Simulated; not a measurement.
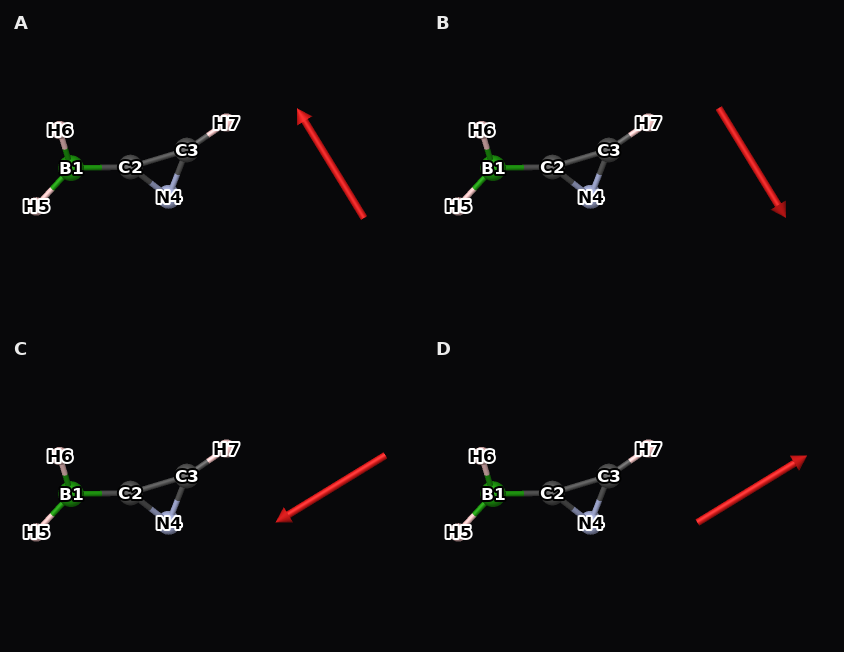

The same molecule four times, each with an arrow. Charge 0, doublet. The geometry was computed by an optimisation with PBE-D4/def2-SVP. No frequency run is at hand to confirm it as a minimum. Method: UKS PBE-D4/def2-SVP.

Question: Which arrow points along the dipole moment, from the negative to the positive end?

Answer: D. The dipole moment is 3.11 D; it points from the side of H5 to the side of H7 (the outermost atoms at the two ends).

Timing: the run behind this (7 atoms in its input) took 13 s (wall time) on 2 threads of Arm Neoverse V2. The host was shared, and the program was a development build.
